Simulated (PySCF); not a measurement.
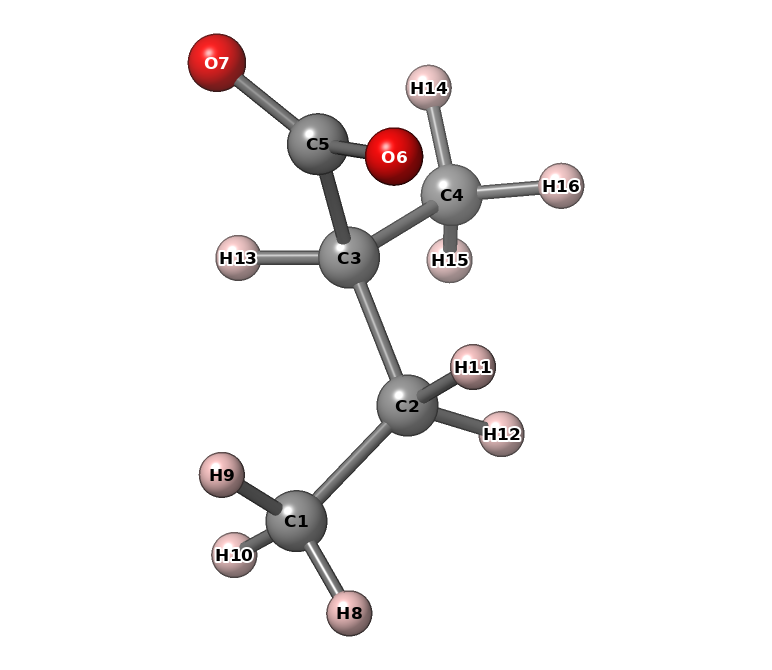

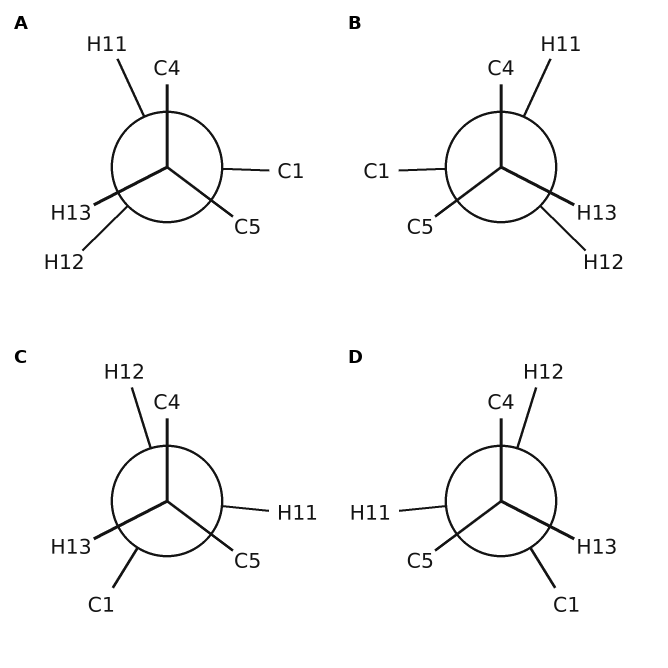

Depth is shown by fading: the farther an atom, the more it takes the colour of the background. Bonds that would overlap in a projection are set slightly apart. Charge −1, singlet. Geometry: a frame of a GFN2-xTB molecular-dynamics simulation, not a minimum.

Question: Which Newman projection shows the view along C3–C2, with C3 in front?

Answer: C. The torsion angle C4–C3–C2–C1 is −148°, anticlinal.

The PBE0/pcSseg-1 NMR shielding run behind this (16 atoms in its input) took 49 s (wall time) on one thread (processor not recorded).
